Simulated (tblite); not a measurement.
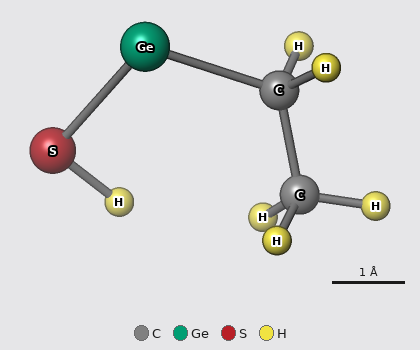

*The input geometry (ball-and-stick view, seen at a tilt). Sticks mark near contacts.*

## C2H6GeS: polarizability calculation

- system: C2H6GeS, SMILES C[CH2][Ge][SH]
- method: GFN2-xTB, R-SCC (tblite 0.8.0)

The geometry comes from this level: GFN2-xTB.

The program's output
```
E = -12.54363682 Eh
polarizability tensor (bohr^3)
     82.3302      5.3560    -10.6913
      5.3573     70.1430    -14.1406
    -10.6928    -14.1405     75.6642
principal values [58.133 73.188 96.816]  isotropic 76.046
```

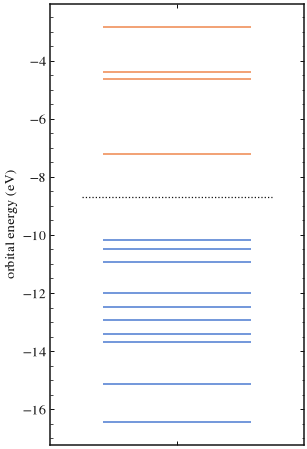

*Orbital energies near the frontier; the dotted line parts filled from empty levels, and levels within 0.02 eV of each other stand side by side.*

Highest filled −10.17 eV, lowest empty −7.22 eV, 2.95 eV apart.

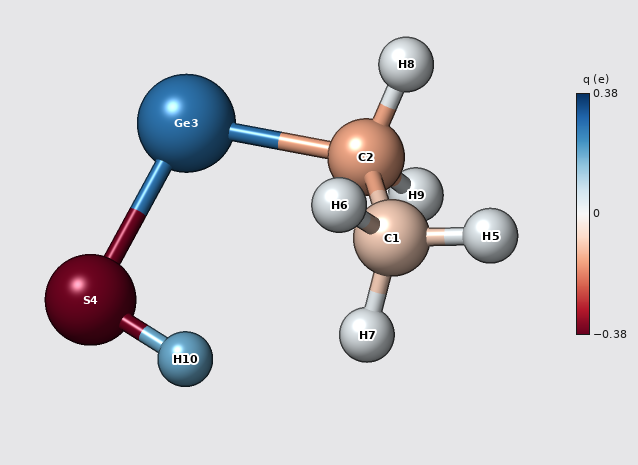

*Mulliken charges, as the colour of each atom (ball-and-stick view, seen at a tilt; atoms are numbered from 1 in the order of the input).*

By element: C −0.14 to −0.09, Ge +0.27, S −0.37 and H +0.02 to +0.19 e.

This output came from the following input.

Input file (script.py)
```python
"""GFN2-xTB finite-field polarizability"""
import json
import numpy as np
from tblite.interface import Calculator
from tblite.library import ffi
from tblite.interface import symbols_to_numbers

symbols = list(map(str, np.loadtxt("input.xyz", skiprows=2, usecols=0, dtype=str, ndmin=1)))
numbers = np.array(symbols_to_numbers(symbols))
positions = np.loadtxt("input.xyz", skiprows=2, usecols=(1, 2, 3), ndmin=2) / 0.52917721

def dipole(field):
    calc = Calculator("GFN2-xTB", numbers, positions, charge=0, uhf=0)
    calc.set("verbosity", 0)
    calc.set("accuracy", 0.1)
    calc.add("electric-field", ffi.new("double[3]", list(field)))
    return calc.singlepoint()

F = 0.0005  # field step, atomic units
res = dipole([0.0, 0.0, 0.0])
alpha = np.array([(dipole(F * v).get('dipole') - dipole(-F * v).get('dipole')) / (2 * F) for v in np.eye(3)])
print(f"E = {res.get('energy'):.8f} Eh")
print("polarizability tensor (bohr^3)")
for row in alpha:
    print("".join(f"{v:12.4f}" for v in row))
w = np.linalg.eigvalsh((alpha + alpha.T) / 2)
print("principal values", np.round(w, 3), " isotropic %.3f" % w.mean())
out = {k: np.asarray(res.get(k)).tolist() for k in ("energy", "gradient", "charges", "dipole", "orbital-energies", "orbital-occupations")}
out.update(symbols=symbols, positions=(positions * 0.529177210903).tolist(), alpha=alpha.tolist())
json.dump(out, open("results.json", "w"))
```

File input.xyz
```
10

C     -0.827380     0.631540    -0.024870
C     -0.388440    -0.733180     0.495940
Ge     1.606220    -1.160830     0.801920
S      2.576090     0.094040    -0.784940
H     -1.913380     0.722120    -0.003070
H     -0.409670     1.432490     0.584870
H     -0.508760     0.783270    -1.056820
H     -0.864380    -0.907950     1.467890
H     -0.772100    -1.518650    -0.167350
H      1.501810     0.657130    -1.313590
```

Launched with:
```bash
python script.py
```

Summary

```tsv
quantity	value
outcome	converged
total energy	−12.543637 hartree
basis functions	32
largest force	0.017 eV/Å
HOMO	−10.17 eV
LUMO	−7.22 eV
dipole moment	2.78 D
hardware	1 thread of Intel Xeon @ 2.70GHz, 189 GiB of memory available, shared host
peak memory	0.11 GiB
```

Notes

Settings chosen away from the usual ones: displacement.

Timing: the tblite run behind this (10 atoms in its input) took 0.2 s of wall time on one thread of Intel Xeon at 2.7 GHz. The machine was shared with other jobs.
